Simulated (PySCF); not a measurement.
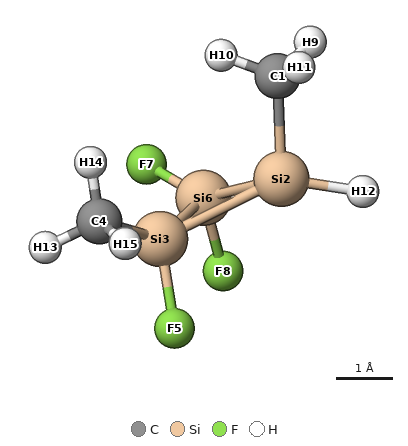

**Figure 1.** The input geometry (ball-and-stick view, seen at a tilt; atoms are numbered from 1 in the order of the input).

NMR shielding calculation, with input and output: C2H7F3Si3

System: C2H7F3Si3, SMILES C[Si@@H]1[Si](F)(F)[Si@@]1(C)F.
Method: GIAO PBE0/pcSseg-1 NMR shielding, non-relativistic, gas phase (PySCF 2.14.0).

The geometry comes from this level: GFN2-xTB. Figures and captions count atoms from 1; the log counts them from 0 in places.

The input:
```
{"job": {"xc": "PBE0", "basis": "pcSseg-1", "kind": "nmr", "pop": true}, "charge": 0, "multiplicity": 1}
C     -1.763234    -1.392706     0.612922
Si    -0.763923     0.115817     1.232031
Si     1.090508     0.680061    -0.263436
C      2.221080    -0.706554    -0.939892
F      2.182312     1.542525     0.605654
Si    -0.937720     1.849201    -0.409428
F     -1.503092     2.367911    -1.845248
F     -0.658524     3.336659     0.159030
H     -2.832888    -1.250977     0.728465
H     -1.569048    -1.592536    -0.435823
H     -1.491695    -2.284713     1.168825
H     -1.334086     0.313299     2.593696
H      2.937624    -0.321046    -1.661697
H      1.635862    -1.476160    -1.432579
H      2.782411    -1.172791    -0.134432
```

The first line tells a small driver script what to run in PySCF; the rest is the geometry in Å.

Launched with:
```bash
OMP_NUM_THREADS=1 python <driver script> task.json out
```

Log:
```
coarse grid: 14648 points
cycle   1  E = -1247.5227156514  dE =  5.858e-01  |g| = 9.850e-01  |ddm| = 3.873e+00
cycle   2  E = -1247.2394764457  dE =  2.832e-01  |g| = 1.656e+00  |ddm| = 2.346e+00
cycle   3  E = -1247.6960149542  dE = -4.565e-01  |g| = 1.072e-01  |ddm| = 1.531e+00
cycle   4  E = -1247.6981648953  dE = -2.150e-03  |g| = 4.993e-02  |ddm| = 1.412e-01
cycle   5  E = -1247.6987502669  dE = -5.854e-04  |g| = 9.988e-03  |ddm| = 6.326e-02
cycle   6  E = -1247.6987827622  dE = -3.250e-05  |g| = 2.617e-03  |ddm| = 2.252e-02
cycle   7  E = -1247.6987840540  dE = -1.292e-06  |g| = 7.539e-04  |ddm| = 3.460e-03
final grid: 130616 points
cycle   8  E = -1247.7578410756  dE = -3.215e-05  |g| = 6.794e-03  |ddm| = 1.922e-02
cycle   9  E = -1247.7578345404  dE =  6.535e-06  |g| = 8.244e-03  |ddm| = 1.171e-02
cycle  10  E = -1247.7578520918  dE = -1.755e-05  |g| = 5.790e-04  |ddm| = 7.812e-03
cycle  11  E = -1247.7578521716  dE = -7.981e-08  |g| = 1.463e-04  |ddm| = 1.292e-03
cycle  12  E = -1247.7578521764  dE = -4.845e-09  |g| = 5.589e-05  |ddm| = 2.583e-04
cycle  13  E = -1247.7578521769  dE = -4.256e-10  |g| = 1.817e-05  |ddm| = 5.537e-05
```

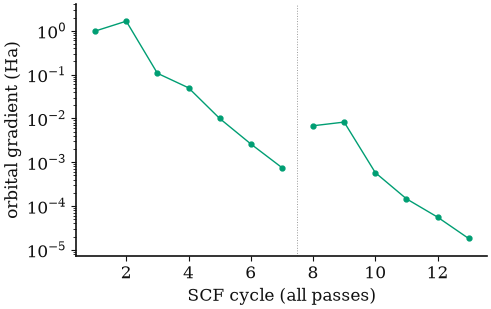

**Figure 2.** Convergence of the self-consistent field: orbital gradient against the SCF cycle. The dotted line marks the change from a coarse to the final integration grid. The first 7 cycles use a coarse grid, the final grid takes over at cycle 8, and the field converges after 13 cycles in all.

```
converged SCF energy = -1247.7578521769

GIAO shielding tensors (ppm)
atom      isotropic    diamagn.    paramagn.     s11        s22        s33       span
  0 C      198.820     253.823     -55.003    187.089    195.141    214.230     27.141
  1 Si     342.281     880.511    -538.231    231.900    333.935    461.007    229.107
  2 Si     282.050     876.206    -594.156    190.573    311.014    344.563    153.990
  3 C      179.900     254.746     -74.846    167.286    181.168    191.247     23.960
  4 F      380.896     467.612     -86.717    303.685    405.215    433.788    130.103
  5 Si     322.795     874.015    -551.220    152.830    394.220    421.336    268.506
  6 F      313.770     469.653    -155.884    213.081    322.070    406.157    193.076
  7 F      320.290     465.754    -145.464    214.232    303.330    443.308    229.076
  8 H       31.196      29.470       1.727     25.787     28.168     39.633     13.846
  9 H       31.260      32.719      -1.459     26.881     29.642     37.256     10.376
 10 H       31.381      30.589       0.792     26.866     28.092     39.184     12.318
 11 H       25.448      29.985      -4.537     22.516     23.891     29.936      7.421
 12 H       30.421      28.385       2.036     26.471     27.513     37.279     10.808
 13 H       31.311      32.085      -0.774     27.176     29.310     37.445     10.269
 14 H       30.447      30.189       0.258     26.736     27.890     36.715      9.979
```

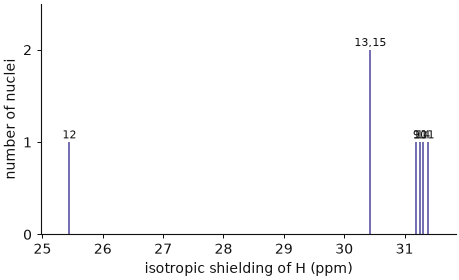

**Figure 3.** Isotropic shieldings of the hydrogen nuclei in this fixed geometry, labelled by atom number; shielding grows to the right, so chemical shift grows to the left. The least shielded is H12 (25.4 ppm), the most shielded H11 (31.4 ppm).

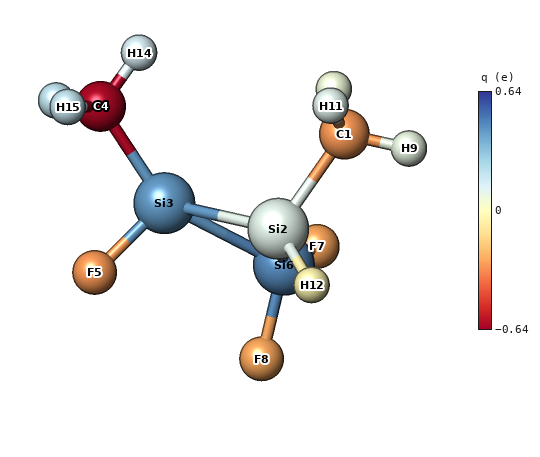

**Figure 4.** ESP-fitted charges, as the colour of each atom (ball-and-stick view, seen at a tilt; atoms are numbered from 1 in the order of the input). By element: C −0.61 to −0.29, Si +0.10 to +0.45, F −0.29 to −0.26 and H −0.04 to +0.20 e.

Key numbers:

```tsv
quantity	value
outcome	converged
total energy	−1247.757852 hartree
HOMO	−7.10 eV
LUMO	−2.27 eV
dipole moment	4.42 D
isotropic shielding, C	179.9 to 198.8 ppm
isotropic shielding, Si	282.1 to 342.3 ppm
isotropic shielding, F	313.8 to 380.9 ppm
isotropic shielding, H	25.4 to 31.4 ppm
hardware	1 CPU thread, shared host
wall time	45 s
peak memory	0.87 GiB
```

Hardware used: one thread of Arm Neoverse N1. The machine was shared with other jobs.
